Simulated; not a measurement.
# H on Be(0001): molecular dynamics

Purpose: to see how the atoms of the slab or sheet move when hot. The start is relaxed first. Runs: 20 steps of 0.5 fs under a Langevin thermostat at 700 K; 20 steps of 0.5 fs under a Nosé-Hoover thermostat at 1050 K. The slab cell is 3×3, 3 layers thick, and the adsorbate is set down on it by hand.

Program: an electronic-structure code. Level of theory: DFT r2SCAN, plane waves, PAW, scalar-relativistic, no spin polarisation. These are calculated values, not measurements.

**1. The structure to begin with**

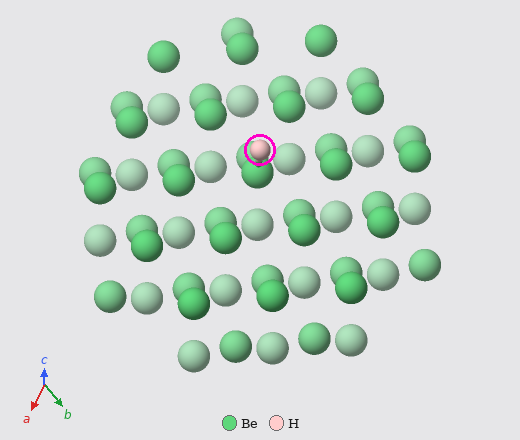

Start, viewed from above, slightly tilted; beryllium green, hydrogen pink. Each atom of the cell is drawn once, at one copy chosen for all pictures, so bonds across the cell's faces may be missing, with copies of the slab's atoms added to fill out the patch; deeper layers are paler. Ringed: H28.

Structure file:

```
CELL_PARAMETERS angstrom
6.87000 0.00000 0.00000
3.43500 5.94960 0.00000
0.00000 0.00000 15.58843
ATOMIC_POSITIONS crystal
Be 0.00000 0.00000 0.06415
Be 0.33333 0.00000 0.06415
Be 0.66667 0.00000 0.06415
Be 0.00000 0.33333 0.06415
Be 0.33333 0.33333 0.06415
Be 0.66667 0.33333 0.06415
Be 0.00000 0.66667 0.06415
Be 0.33333 0.66667 0.06415
Be 0.66667 0.66667 0.06415
Be 0.88889 0.22222 0.17925
Be 0.22222 0.22222 0.17925
Be 0.55556 0.22222 0.17925
Be 0.88889 0.55556 0.17925
Be 0.22222 0.55556 0.17925
Be 0.55556 0.55556 0.17925
Be 0.88889 0.88889 0.17925
Be 0.22222 0.88889 0.17925
Be 0.55556 0.88889 0.17925
Be 0.00000 0.00000 0.29435
Be 0.33333 0.00000 0.29435
Be 0.66667 0.00000 0.29435
Be 0.00000 0.33333 0.29435
Be 0.33333 0.33333 0.29435
Be 0.66667 0.33333 0.29435
Be 0.00000 0.66667 0.29435
Be 0.33333 0.66667 0.29435
Be 0.66667 0.66667 0.29435
H 0.31105 0.33823 0.37646
```

**2. Relaxing the start**

Contents of input.yaml:

```yaml
accuracy: low
crystal:
  lattice:
    - [6.87, 0.0, 0.0]
    - [3.435, 5.949595, 0.0]
    - [0.0, 0.0, 15.58843]
  atoms:
    - { symbol: Be, position: [0.0, 0.0, 0.0641501] }
    - { symbol: Be, position: [0.3333333, 0.0, 0.0641501] }
    - { symbol: Be, position: [0.6666667, 0.0, 0.0641501] }
    - { symbol: Be, position: [0.0, 0.3333333, 0.0641501] }
    - { symbol: Be, position: [0.3333333, 0.3333333, 0.0641501] }
    - { symbol: Be, position: [0.6666667, 0.3333333, 0.0641501] }
    - { symbol: Be, position: [0.0, 0.6666667, 0.0641501] }
    - { symbol: Be, position: [0.3333333, 0.6666667, 0.0641501] }
    - { symbol: Be, position: [0.6666667, 0.6666667, 0.0641501] }
    - { symbol: Be, position: [-0.1111111, 0.2222222, 0.1792493] }
    - { symbol: Be, position: [0.2222222, 0.2222222, 0.1792493] }
    - { symbol: Be, position: [0.5555556, 0.2222222, 0.1792493] }
    - { symbol: Be, position: [-0.1111111, 0.5555556, 0.1792493] }
    - { symbol: Be, position: [0.2222222, 0.5555556, 0.1792493] }
    - { symbol: Be, position: [0.5555556, 0.5555556, 0.1792493] }
    - { symbol: Be, position: [-0.1111111, 0.8888889, 0.1792493] }
    - { symbol: Be, position: [0.2222222, 0.8888889, 0.1792493] }
    - { symbol: Be, position: [0.5555556, 0.8888889, 0.1792493] }
    - { symbol: Be, position: [0.0, 0.0, 0.2943484] }
    - { symbol: Be, position: [0.3333333, 0.0, 0.2943484] }
    - { symbol: Be, position: [0.6666667, 0.0, 0.2943484] }
    - { symbol: Be, position: [0.0, 0.3333333, 0.2943484] }
    - { symbol: Be, position: [0.3333333, 0.3333333, 0.2943484] }
    - { symbol: Be, position: [0.6666667, 0.3333333, 0.2943484] }
    - { symbol: Be, position: [0.0, 0.6666667, 0.2943484] }
    - { symbol: Be, position: [0.3333333, 0.6666667, 0.2943484] }
    - { symbol: Be, position: [0.6666667, 0.6666667, 0.2943484] }
    - { symbol: H, position: [0.3110541, 0.338227, 0.3764606] }
basis:
  ecutwfc: 500.0
kpoints:
  mp_grid: { grid: [2, 2, 1] }
hamiltonian:
  xc: r2scan
scf:
  occupations: { method: fermi_dirac, width: 0.05 }
  lower_state_search: "off"
relax:
  f_tol: 0.08
  max_steps: 25
  adjacent_minimum: "off"
  constraints: [{ sites: [0, 1, 2, 3, 4, 5, 6, 7, 8] }]
output:
  write_density: true
  write_potential: true
  elf: true
  volumetric_format: npy
```

The run is started by

```
> dft run input.yaml --threads 1 --pin off --max-ram 3072MiB --backend cpu --events-out ev --progress --plain --runs-dir out
```

The log of the run, shortened:

```text
settings of this run that can trade accuracy for cost: accuracy: low. Do not mix this run's numbers with those of runs without the same settings; the input reference describes each key
Warning: RAYON_NUM_THREADS=1 ignored (pool sized by the plan → 1); use --threads N
[...]
Pseudopotentials: kind: paw
Pseudopotential: Be, paw, valence charge 2, recommended cutoff 500 eV (meta_gga), Be.paw
Pseudopotential: H, paw, valence charge 1, recommended cutoff 500 eV (meta_gga), H.paw
Functional definition: r2SCAN
[...]
Crystal: 28 atoms, lattice volume = 637.157 Å³
Basis set: ecut = 500 eV, 16233 PW (Γ), exchange–correlation on 162×162×360 points (27 copies of the dense FFT grid, shifted against one another)
[...]
k-points: 4
[...]
SCF iter   1: F=-2525.181544 eV  HF=-2525.192022 eV  |F-HF|=1.05e-2  |Δ(HF+E_count)|=         —  Δρ=5.34e-3  dr2=2.89e-1  dr2_τ=6.08e-1  ethr=1.77e-3  ⟨swp⟩=12.5  Hψ=1929  notcnv=0  defer=45
[...]
relax step   1: F+E_penalty+E_count = -2525.28052969 eV  Δ(F+E_penalty+E_count) = +0.000e0 eV  max|allowed force component| = 1.752e0 eV/Å  Δτ_max = 0.0000 Å  (7 SCF iters, dr2 threshold 1.00e-4 eV, accepted)
[...]
relax step   7: F+E_penalty+E_count = -2526.33297117 eV  Δ(F+E_penalty+E_count) = -1.087e-1 eV  max|allowed force component| = 3.724e-1 eV/Å  Δτ_max = 0.1978 Å  (8 SCF iters, dr2 threshold 1.01e-5 eV, accepted)
[...]
relax step   8: F+E_penalty+E_count = -2526.49397425 eV  Δ(F+E_penalty+E_count) = -1.610e-1 eV  max|allowed force component| = 2.002e-1 eV/Å  Δτ_max = 0.1952 Å  (7 SCF iters, dr2 threshold 2.02e-5 eV, accepted)
```

**3. The log goes on: start relaxed**

The log, continued:

```text
preconditioner: auto → LDOS  [metal: Δε(μ)=0.018 eV  Ē_g=8.435 eV  σ=0.050 eV  W_gap=0.09  n_scr=50 (ndim 8)  ℏωp=10.9 eV  f_vac=0.474  D(μ)=11.36/eV (n_scr^D=50)  β→1.0]
relax step   9: F+E_penalty+E_count = -2526.51685241 eV  Δ(F+E_penalty+E_count) = -2.288e-2 eV  max|allowed force component| = 3.713e-1 eV/Å  Δτ_max = 0.1941 Å  (7 SCF iters, dr2 threshold 1.16e-5 eV, accepted)
preconditioner: auto → LDOS  [metal: Δε(μ)=0.007 eV  Ē_g=8.454 eV  σ=0.050 eV  W_gap=0.03  n_scr=50 (ndim 8)  ℏωp=10.9 eV  f_vac=0.474  D(μ)=10.96/eV (n_scr^D=50)  β→1.0]
relax step  10: F+E_penalty+E_count = -2526.54054930 eV  Δ(F+E_penalty+E_count) = -2.370e-2 eV  max|allowed force component| = 1.060e-1 eV/Å  Δτ_max = 0.1126 Å  (5 SCF iters, dr2 threshold 3.99e-5 eV, accepted)
preconditioner: auto → LDOS  [insulator: Δε(μ)=0.456 eV  Ē_g=8.445 eV  σ=0.050 eV  W_gap=0.54  n_scr=50 (ndim 8)  ℏωp=10.9 eV  f_vac=0.474  D(μ)=11.88/eV (n_scr^D=56)  ε∞_Penn≈2.7  β→1.0]
relax step  11: F+E_penalty+E_count = -2526.54519179 eV  Δ(F+E_penalty+E_count) = -4.642e-3 eV  max|allowed force component| = 3.267e-2 eV/Å  Δτ_max = 0.0319 Å  (8 SCF iters, accepted)
NSCF: frozen V_eff on 4 k-points
the band table was solved once a step of the walk had ended and its energy, with any forces and stress, was formed, with the checks that follow a solve (2144 applications of the Hamiltonian). They found nothing against the state; the energy, forces and stress were not computed again (output.eigenvalues in the input reference)
preconditioner: auto → LDOS  [insulator: Δε(μ)=0.442 eV  Ē_g=8.438 eV  σ=0.050 eV  W_gap=0.51  n_scr=50 (ndim 8)  ℏωp=10.9 eV  f_vac=0.474  D(μ)=11.63/eV (n_scr^D=50)  ε∞_Penn≈2.7  β→1.0]
NSCF: frozen V_eff on 4 k-points
the band table was solved once a step of the walk had ended and its energy, with any forces and stress, was formed, with the checks that follow a solve (1320 applications of the Hamiltonian). They found nothing against the state; the energy, forces and stress were not computed again (output.eigenvalues in the input reference)
WARN: The output density's exchange-correlation potential varies sharply where the density is thin. Do not read a vacuum level from v_tot or v_xc, or from such a field of the output density. On a cell that repeats whose density bears no net charge and no dipole along the vacuum's axis use v_es (v_loc + v_h of the components); under efield.dipole_correction with no amplitude use v_es + v_field, which holds any external_charges[].barrier, or the levels of the report's work_function block, which leave it out; under a non-zero efield.amplitude the vacuum is tilted and has no level; on a cell that repeats and bears such a dipole with no correction it is tilted too, and efield.dipole_correction with no amplitude gives each side of its ramp a level where efield: is served; in a cell that repeats whose density bears a net charge (total_charge, or a fill off its count) it is curved and has none; of a slab under crystal.periodic whose density bears no net charge use v_es, which has a level on each side, short of where the two are joined; of another it falls or rises all the way out and has none; of a slab beside external_charges read slab_vacuum_level instead, which it has where they leave it neutral. The grid or the basis barely resolves most such structure, and the values can differ between equally converged runs; as a rule a tighter scf.convergence.dr2_threshold does not remove it. Where the density itself ripples (under the LDA too) a higher basis.ecutwfc lessens it. The files hold the spikes' plane waves up to the density's cutoff. Files: v_tot_of_output_density and the like, and their columns of v_z.tsv (output.write_potential); v_xc_of_output_density and the like, and their columns of v_comp_z.tsv (output.write_potential_components). Measured: with its Gaussian average of σ = 0.25 Å subtracted twice, the exchange-correlation potential is over 0.1 eV at 5776 of the grid points where the equally averaged density (valence and model cores) is under 1e-3 e/Å³, and 1.06 eV at the most among them, at an averaged density of 1.8e-7 e/Å³. The input density's (outcome.potential() and, of a run that writes arrays, v_tot and v_xc) is over 0.1 eV, so measured, at 329 points of its own thin density, 0.501 eV at the most. See output.write_potential in the manual, Limitations
Free energy (F): -2526.545192 eV
Harris-Foulkes:  -2526.545192 eV  (|F-HF|=2.10e-9)
Internal energy: -2526.462098 eV  (E = F + TS)
E sigma→0 (E₀):  -2526.503645 eV
Entropy (-TS):   -0.083093 eV (-2.968 meV/atom)
Fermi energy:    -0.598263 eV
--- Per-component energies (eV) ---
  E_band       = -259.439007
  E_kinetic    = 526.118351
  E_local      = -7087.901283  (includes V_loc(G=0)·N_el)
  E_nonlocal   = 115.678994
  E_hartree    = 3390.215239
  E_xc         = -497.335228
  E_vxc        = -582.557913  (∫ρ·V_xc dr)
  E_paw        = -1643.714874  (= ΣΔE_a)
  E_vpaw       = -34.934753  (= ΣTr[D̂ρ^β])
  E_aug_tail   = -0.000436  (compensation charges beyond the density's cutoff)
  E_vtau       = 23.731652  (kinetic-family band-sum trace: ∫τ·v_τ [+ j·A + Jᵃ·Aᵃ] dr)
  E_ewald      = 2670.801869
  E_core_change = -0.324730  (= ΣΔE_core)
  E_smearing   = -0.083093  (= −TS)
  E_closure    = 0.000000  (closes the sum)
  Σ components = -2526.545192   (vs F -2526.545192, Δ=0.00e0)
--- Forces (eV/Å), atoms counted from 1 ---
  atom   1  Be    -0.05850582    -0.00355005    -0.17121038
  atom   2  Be     0.00041176     0.03182755     0.16292815
  atom   3  Be     0.05875930    -0.00321569    -0.17128816
  atom   4  Be    -0.13340614    -0.07866562     0.06046786
  atom   5  Be     0.13030860    -0.08171591     0.06310649
  atom   6  Be     0.00118070    -0.07423285     0.00810126
  atom   7  Be     0.00083913     0.15511784     0.14511937
[...]
  atom   8  Be    -0.02614590     0.01970896    -0.03488758
  atom   9  Be     0.02644902     0.01514529    -0.04042354
  atom  10  Be    -0.02523117     0.00684365     0.00283807
  atom  11  Be     0.00945749    -0.00231718    -0.00554434
  atom  12  Be     0.01282321     0.00084254    -0.00230908
  atom  13  Be     0.00838073     0.01088544    -0.00105987
  atom  14  Be    -0.00637476     0.02662120     0.00534887
  atom  15  Be    -0.00437788     0.00129534     0.00310850
  atom  16  Be     0.00497798    -0.00485386    -0.00326793
  atom  17  Be    -0.00243720    -0.00377135    -0.00624779
  atom  18  Be    -0.01177053     0.01594177     0.00647984
  atom  19  Be     0.00953493     0.01005988     0.00148689
  atom  20  Be     0.02553022    -0.01702280    -0.02910241
  atom  21  Be    -0.02308191    -0.01094125    -0.00444976
  atom  22  Be     0.01332094    -0.01225814     0.01306814
  atom  23  Be    -0.02950819    -0.00345731     0.00650897
  atom  24  Be     0.01925868    -0.01930016    -0.00188935
  atom  25  Be    -0.00084313    -0.03266235    -0.00292070
  atom  26  Be     0.00908950     0.01092824     0.00176891
  atom  27  Be    -0.01604029     0.02012197     0.00797980
  atom  28  H      0.00741266     0.02262641    -0.01393871
  max |Σ_I F_I| component: 2.28e-4 eV/Å
--- Band table (eV) ---
  k-point 0: bands = ["-11.1235", "-9.3205", "-8.2127", "-7.7025", "-7.6831", "-7.6768", "-7.5617", "-7.5000", "-6.8504", "-5.4734", "-5.4255", "-5.4138", "-5.3284", "-5.2322", "-4.9632", "-3.6878", "-2.5750", "-1.9186", "-1.8246", "-1.7783", "-1.7406", "-1.6602", "-1.5401", "-1.4893", "-1.4614", "-0.1589", "-0.0839", "-0.0555", "0.0760", "0.1534", "0.1553", "1.0399", "1.1014", "1.2384", "1.3662", "1.3740", "1.4942", "1.6937", "3.2154", "3.5785", "3.8956", "3.9761", "3.9785", "4.2265", "4.4041", "4.4900", "4.5780", "4.6063", "4.9233", "6.3101", "6.3487", "6.4271", "6.4319", "6.4642", "6.5814", "6.6162"]
  k-point 1: bands = ["-10.4077", "-10.1672", "-8.9992", "-8.5112", "-8.2541", "-7.8659", "-6.9141", "-6.2536", "-5.6173", "-5.2367", "-5.2081", "-5.0271", "-4.8215", "-4.3067", "-3.8951", "-3.4380", "-3.1118", "-3.0383", "-3.0289", "-2.8482", "-2.6603", "-2.5426", "-2.3619", "-1.9770", "-1.7070", "-1.0536", "-1.0046", "-0.8410", "-0.6011", "0.1834", "0.2828", "1.8761", "2.4221", "2.7233", "2.8376", "3.2198", "3.3925", "3.3964", "3.4473", "3.6095", "3.7746", "3.9225", "4.1158", "4.6873", "4.6922", "4.7571", "4.9078", "5.0044", "5.2879", "5.3800", "5.5658", "5.6515", "5.7057", "5.7189", "5.7773", "5.8614"]
  k-point 2: bands = ["-10.4047", "-10.1704", "-9.0181", "-8.4442", "-8.2937", "-7.8703", "-6.9556", "-6.1526", "-5.7229", "-5.2331", "-5.1134", "-5.0111", "-4.9053", "-4.2885", "-3.8980", "-3.4783", "-3.0974", "-3.0380", "-2.9916", "-2.8408", "-2.6593", "-2.6083", "-2.3175", "-1.9669", "-1.7120", "-1.1591", "-1.0345", "-0.6436", "-0.6039", "0.0006", "0.4183", "1.8989", "2.2532", "2.8108", "2.9973", "3.1737", "3.2391", "3.4532", "3.5240", "3.5938", "3.7534", "3.9185", "4.1137", "4.6210", "4.7246", "4.7664", "4.9377", "4.9850", "5.2216", "5.4779", "5.4974", "5.6145", "5.6550", "5.7921", "5.8232", "5.8545"]
  k-point 3: bands = ["-10.4046", "-10.1706", "-9.0180", "-8.4457", "-8.2921", "-7.8705", "-6.9544", "-6.1548", "-5.7209", "-5.2346", "-5.1148", "-5.0120", "-4.9027", "-4.2879", "-3.8982", "-3.4768", "-3.0965", "-3.0400", "-2.9949", "-2.8412", "-2.6589", "-2.6056", "-2.3197", "-1.9669", "-1.7120", "-1.1545", "-1.0348", "-0.6453", "-0.6050", "0.0036", "0.4149", "1.9026", "2.2551", "2.8085", "2.9952", "3.1711", "3.2409", "3.4546", "3.5207", "3.5917", "3.7542", "3.9178", "4.1146", "4.6201", "4.7279", "4.7665", "4.9342", "4.9871", "5.2242", "5.4757", "5.5010", "5.6145", "5.6552", "5.7918", "5.8225", "5.8550"]
--- Relaxed structure (11 steps of the walk, 11 accepted, 0 SCFs on fresh bases) ---
  F+E_penalty+E_count = -2526.54519179 eV   max|allowed force component| = 3.267e-2 eV/Å
  atoms:
    - { symbol: Be, position: [0.0, 0.0, 0.0641501] }
    - { symbol: Be, position: [0.33333330000000005, 0.0, 0.0641501] }
    - { symbol: Be, position: [0.6666667, 0.0, 0.0641501] }
    - { symbol: Be, position: [0.0, 0.33333330000000005, 0.0641501] }
    - { symbol: Be, position: [0.3333333000000001, 0.33333330000000005, 0.0641501] }
    - { symbol: Be, position: [0.6666667, 0.33333330000000005, 0.0641501] }
    - { symbol: Be, position: [0.0, 0.6666667, 0.0641501] }
    - { symbol: Be, position: [0.33333330000000005, 0.6666667, 0.0641501] }
    - { symbol: Be, position: [0.6666667, 0.6666667, 0.0641501] }
    - { symbol: Be, position: [-0.09269171894169877, 0.2144955569237589, 0.1834972570873609] }
    - { symbol: Be, position: [0.2140180386482446, 0.23848148795556448, 0.18151285859279329] }
    - { symbol: Be, position: [0.5448669244166833, 0.21455516305196945, 0.18345192796164408] }
    - { symbol: Be, position: [-0.11950679754720958, 0.5481449982241351, 0.18203079223652288] }
    - { symbol: Be, position: [0.23823054730533116, 0.5478020211591842, 0.18203156171163062] }
    - { symbol: Be, position: [0.547914616915363, 0.570997343196531, 0.18104702071776987] }
    - { symbol: Be, position: [-0.11926799472627003, 0.90509420768776, 0.18311672801741324] }
    - { symbol: Be, position: [0.21526418736045744, 0.8828771952277182, 0.18072422163572754] }
    - { symbol: Be, position: [0.5687529393031471, 0.8826230918295106, 0.1806904222849243] }
    - { symbol: Be, position: [0.002649388216439531, -0.0019722065335560086, 0.30111233264570203] }
    - { symbol: Be, position: [0.33413193560761456, -0.0024632385721187642, 0.29491278155503914] }
    - { symbol: Be, position: [0.6657828795633401, -0.0015100675465192872, 0.30119740818077956] }
    - { symbol: Be, position: [-2.414851396126405e-5, 0.33507528891196475, 0.30197952730557487] }
    - { symbol: Be, position: [0.3317751236258482, 0.33483785272181854, 0.30213443427242687] }
    - { symbol: Be, position: [0.6647628290154358, 0.3363318329416689, 0.2987053699524484] }
    - { symbol: Be, position: [0.00079192906854475, 0.665136987537182, 0.3012757783402627] }
    - { symbol: Be, position: [0.3343342247824024, 0.6691962682768973, 0.29840829341306396] }
    - { symbol: Be, position: [0.6632038220171135, 0.6690790209842888, 0.29832788345440936] }
    - { symbol: H, position: [0.11120823368623811, 0.44357714164564643, 0.3557558044544639] }
settings of this run that can trade accuracy for cost: accuracy: low. Do not mix this run's numbers with those of runs without the same settings; the input reference describes each key
```

Wall time 6.8 min (1 thread of Intel Xeon Platinum 8259CL at 2.50GHz (Skylake/Cascade Lake), shared host); peak memory 1.5 GiB.

The steps of the relaxation:

| step | energy from step 1 (eV/cell) | largest force component (eV/Å) |
| --- | --- | --- |
| 1 | 0.0000 | 1.7516 |
| 2 | -0.1912 | 0.6123 |
| 3 | -0.3452 | 0.6617 |
| 4 | -0.5281 | 0.8185 |
| 5 | -0.7701 | 0.6898 |
| 6 | -0.9437 | 0.2635 |
| 7 | -1.0524 | 0.3724 |
| 8 | -1.2134 | 0.2002 |
| 9 | -1.2363 | 0.3713 |
| 10 | -1.2600 | 0.1060 |
| 11 | -1.2647 | 0.0327 |

Step 1 is the start. 9 atoms are held fixed.

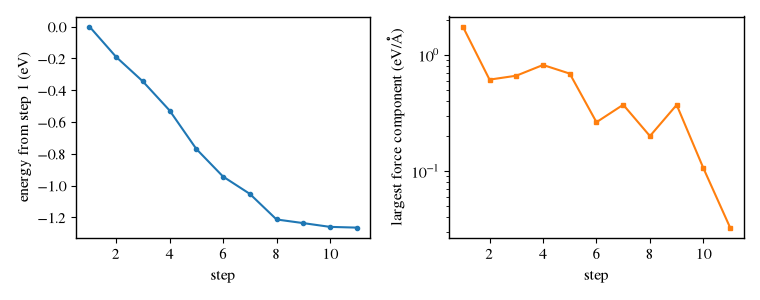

How energy and force went from step to step.

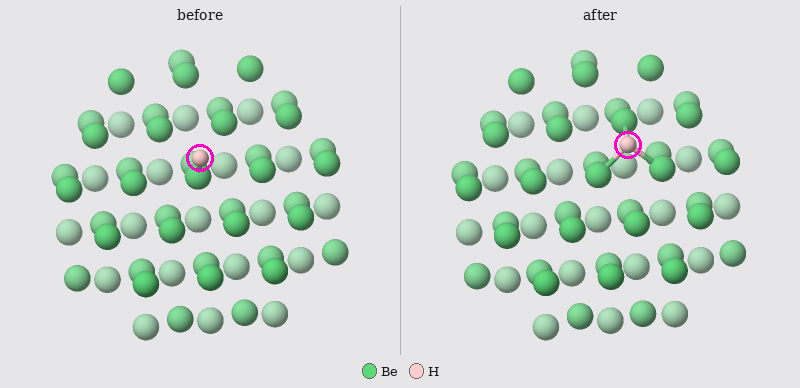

Before and after, at one scale. Each atom of the cell is drawn once, at one copy chosen for all pictures, so bonds across the cell's faces may be missing, with copies of the slab's atoms added to fill out the patch; deeper layers are paler.

Largest move: H28, 1.23 Å.

[end of part 1 of 3]
